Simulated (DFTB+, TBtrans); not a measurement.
# Hexatrienedithiol between two carbon chains: one junction, five ways to compute it

The conductance of hexatrienedithiol between two carbon chains at zero bias, for electrons of each energy, on one geometry, by PBE and DZP basis (SIESTA); PBE and SZ basis (SIESTA); DFTB with the mio parameters (DFTB+); GFN1-xTB (DFTB+); GFN2-xTB (DFTB+). SZ, SZP and DZP are atomic-orbital bases of growing size. Both spins are treated alike.

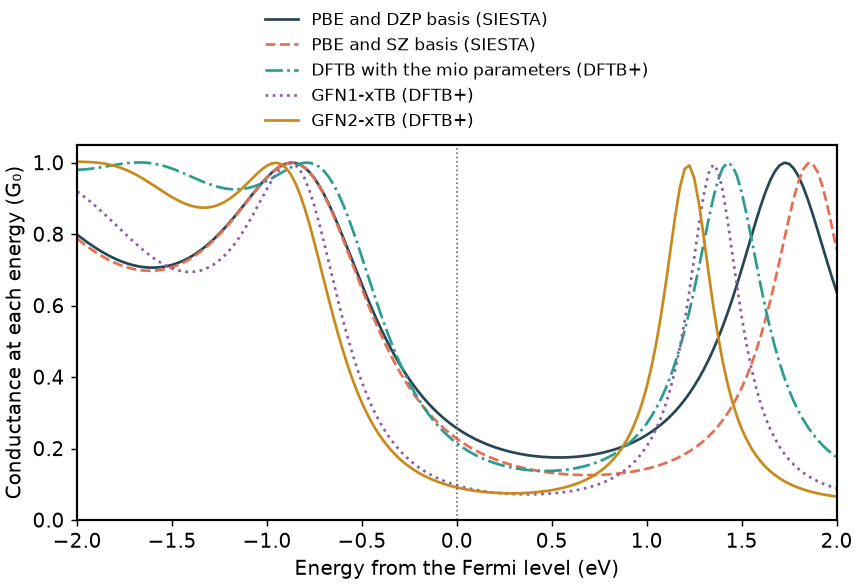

| run | conductance at the Fermi level (G₀ = 2e²/h) |
| --- | --- |
| PBE and DZP basis (SIESTA) | 0.257 |
| PBE and SZ basis (SIESTA) | 0.227 |
| DFTB with the mio parameters (DFTB+) | 0.215 |
| GFN1-xTB (DFTB+) | 0.0970 |
| GFN2-xTB (DFTB+) | 0.0910 |

At the Fermi level the largest conductance, 0.257 G₀ (PBE and DZP basis (SIESTA)), is 2.8 times the smallest, 0.0910 G₀ (GFN2-xTB (DFTB+)). The largest difference from the first one anywhere in the window is 0.90 G₀.

Wall times in the study that this comes from, which may hold more runs than are used here (H3C11S, 30 atoms, k-mesh 1×1×2, transverse mesh 1×1), on shared hosts:

| program | run | level | basis | hardware | wall time |
| --- | --- | --- | --- | --- | --- |
| TBtrans | transmission | PBE | DZP | 2 MPI ranks of Intel Xeon Platinum 8488C (Sapphire Rapids) | 5.6 s |
| TBtrans | transmission | PBE | SZ | 2 MPI ranks of Intel Xeon Platinum 8488C (Sapphire Rapids) | 1.3 s |
| DFTB+ | – | – | – | 2 threads of Intel Xeon Platinum 8488C (Sapphire Rapids) | 5 s |
| DFTB+ | whole script | GFN1-xTB | – | 2 threads of Intel Xeon Platinum 8488C (Sapphire Rapids) | 0.75 s |
| DFTB+ | whole script | GFN2-xTB | – | 2 threads of Intel Xeon Platinum 8488C (Sapphire Rapids) | 0.72 s |

Each time is that of one step. Some steps read the files of earlier runs, which need not all be listed here.
